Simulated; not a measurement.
# C: a trial structure relaxed, part 4 of 4

The task: take a trial cell of C to zero force and stress.

DFT PBE, scalar-relativistic, plane waves, PAW. The steps go on from the part before.

**7. Variant: occupations.method tetrahedron_uncorrected, width left out**

File input.yaml:

```yaml
crystal:
  lattice:
    - [1.6245527453, 0.0, 0.0]
    - [0.0, 1.6245527453, 0.0]
    - [0.0, 0.0, 3.9514913335]
  atoms:
    - { symbol: C, position: [0.0, 0.0, 0.0] }
basis:
  ecutwfc: 420
kpoints:
  mp_grid: { grid: [34, 34, 16] }
hamiltonian:
  xc: pbe
scf:
  occupations: { method: tetrahedron_uncorrected }
output:
  forces: true
  eigenvalues: true
  stress: true
```

Launch:

```bash
$ dft run input.yaml --threads 1 --pin off --max-ram 2560MiB --backend cpu --events-out ev --progress --plain --runs-dir out
```

Log, cut to the lines that bear on the results:

```text
Warning: RAYON_NUM_THREADS=1 ignored (pool sized by the plan → 1); use --threads N
[...]
Pseudopotentials: kind: paw
Pseudopotential: C, paw, valence charge 4, recommended cutoff 420 eV (normal), C.paw
Functional definition: PBE
[...]
Crystal: 1 atoms, lattice volume = 10.429 Å³
Basis set: ecut = 420 eV, 201 PW (Γ), exchange–correlation on 24×24×54 points (8 copies of the dense FFT grid, shifted against one another)
[...]
Entropy (-TS):   -0.000001 eV (-0.001 meV/atom)
Fermi energy:    5.023475 eV
[...]
--- Forces (eV/Å), atoms counted from 1 ---
  atom   1  C      0.00000000     0.00000000     0.00000000
[...]
--- Stress (GPa, compression-positive) ---
        0.827138       0.000000       0.000000
        0.000000       0.827138       0.000000
        0.000000       0.000000       0.106722
  P = ⅓ Tr σ = 0.5870 GPa (5.870 kbar)
--- Band table (eV; the first three rows and the last of 1539) ---
  k-point 0: bands = ["-14.1494", "-1.5155", "8.8075", "20.7383", "20.7383", "26.0593"]
[...]
```

It took 14 s on 1 thread of Intel Xeon at 2.50GHz (Skylake/Cascade Lake), shared host; peak memory 0.42 GiB.

| run | ending | energy change | pressure (GPa) | gap (eV) | force (eV/Å) | cycles | time |
| --- | --- | --- | --- | --- | --- | --- | --- |
| step 6 | converged | 0 | 0.0 | 0.00 | 0.00 | - | 5.5 min |
| variant | converged | +21.8 meV/atom (σ→0) | 0.6 | 0.00 | 0.00 | 6 | 14 s |

Changing the smearing moves the energy by +21.8 meV/atom (σ→0 values), and the pressure goes from 0.0 to 0.6 GPa.

**8. Second relaxation, mesh chosen anew**

File input.yaml:

```yaml
crystal:
  lattice:
    - [1.6245527453, 0.0, 0.0]
    - [0.0, 1.6245527453, 0.0]
    - [0.0, 0.0, 3.9514913335]
  atoms:
    - { symbol: C, position: [0.0, 0.0, 0.0] }
basis:
  ecutwfc: 420
kpoints:
  mp_grid: { grid: [34, 34, 14] }
hamiltonian:
  xc: pbe
scf:
  occupations: { method: gaussian, width: 0.1 }
output:
  forces: true
  stress: true
  eigenvalues: true
  write_density: true
  write_potential: true
  elf: true
  volumetric_format: npy
relax:
  adjacent_minimum: "off"
  f_tol: 0.01
  max_steps: 80
  cell: { stress_tol: 0.05 }
```

Launch:

```bash
$ dft run input.yaml --threads 1 --pin off --max-ram 2560MiB --backend cpu --events-out ev --progress --plain --runs-dir out
```

Log, cut to the lines that bear on the results:

```text
Warning: RAYON_NUM_THREADS=1 ignored (pool sized by the plan → 1); use --threads N
[...]
Pseudopotentials: kind: paw
Pseudopotential: C, paw, valence charge 4, recommended cutoff 420 eV (normal), C.paw
Functional definition: PBE
[...]
Crystal: 1 atoms, lattice volume = 10.429 Å³
Basis set: ecut = 420 eV, 201 PW (Γ), exchange–correlation on 24×24×54 points (8 copies of the dense FFT grid, shifted against one another)
[...]
--- Band table (eV; the first three rows and the last of 1368) ---
  k-point 0: bands = ["-14.1574", "-1.5199", "8.8092", "20.7282", "20.7282", "26.0580"]
[...]
--- Relaxed structure (1 steps of the walk, 1 accepted, 1 SCFs on fresh bases) ---
  F+E_penalty+E_count = -248.33994769 eV   max|allowed force component| = 0.000e0 eV/Å   (the final SCF, on the basis selected at the relaxed cell)
  cell:  # Å, volume = 10.4287 Å³
    - [1.6245527453, 0.0, 0.0]
    - [0.0, 1.6245527453, 0.0]
    - [0.0, 0.0, 3.9514913335]
  atoms:
    - { symbol: C, position: [0.0, 0.0, 0.0] }
```

Wall time 41 s (1 thread of Intel Xeon at 2.50GHz (Skylake/Cascade Lake), shared host); peak memory 0.46 GiB.

Relaxation path:

| step | energy from step 1 (eV/cell) | largest force component (eV/Å) | pressure (GPa) | volume (Å³) |
| --- | --- | --- | --- | --- |
| 1 | 0.0000 | 0.0000 | 0.01 | 10.43 |
| 2 | 0.0000 | 0.0000 | 0.01 | 10.43 |

Step 1 is the start. Step 2 repeats the geometry before it on a plane-wave basis chosen anew for that cell, so its energy need not be comparable with the rows above.

|  | before | after | change |
| --- | --- | --- | --- |
| a (Å) | 1.625 | 1.625 | 0.0 % |
| b (Å) | 1.625 | 1.625 | 0.0 % |
| c (Å) | 3.951 | 3.951 | 0.0 % |
| volume (Å³/atom) | 10.43 | 10.43 | 0.0 % |
| shortest distance (Å) | 1.625 | 1.625 | 0.0 % |
| space group (0.01 Å) | P4/mmm | P4/mmm | same |

Forces and stress were held to the start's 16 operations: a distortion of lower symmetry was not tested.

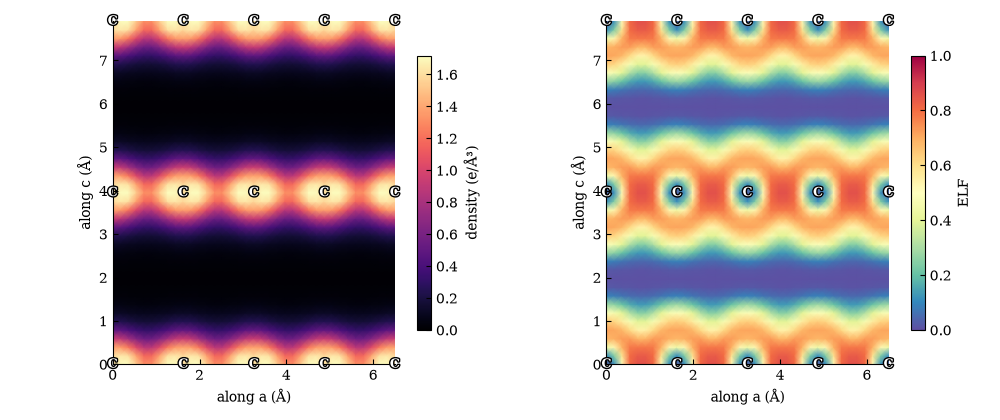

Density (left) and ELF (right) in a lattice plane of the grid's cell (edges 1.62 and 3.95 Å, at 0.000 of the third edge), which holds C. Only atoms in the plane are labelled. Both are smooth fields of the valence electrons: close to the nuclei they are not physical.

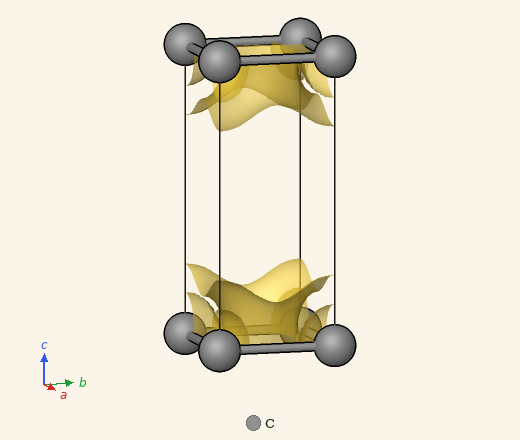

Surface of ELF = 0.65, drawn in one cell.

Maxima of ELF outside the ion cores: 0.86 on the C–C line, 0.7 Å from C; 0.71 beside C, off the lines to its neighbours, 0.8 Å from C.

**9. What came out**

This closing draws on all 4 parts. Changes of volume or cell count from the first structure of part 1.

| quantity | value |
| --- | --- |
| symmetry at the end (tolerance 0.05 Å) | space group P4/mmm (No. 123) |
| conventional cell | a = 1.625 Å, b = 1.625 Å, c = 3.951 Å, α = 90.00°, β = 90.00°, γ = 90.00° |
| volume | 10.43 Å³/atom |
| energy over the standard state | +2.61 eV/atom |
| gap on the mesh | none (metal) |

What this shows: The space group P4/mmm (No. 123) is kept, and the volume per atom grows by 78.3 % from the first guess. It lies above the element's standard state, so it is metastable at best. No finished test with a distortion of lower symmetry is shown, so the end may be a saddle point. Layers here are held mostly by dispersion, which this level lacks, so their spacing and the stiffness across them are unreliable there. Other magnetic orders were not searched.
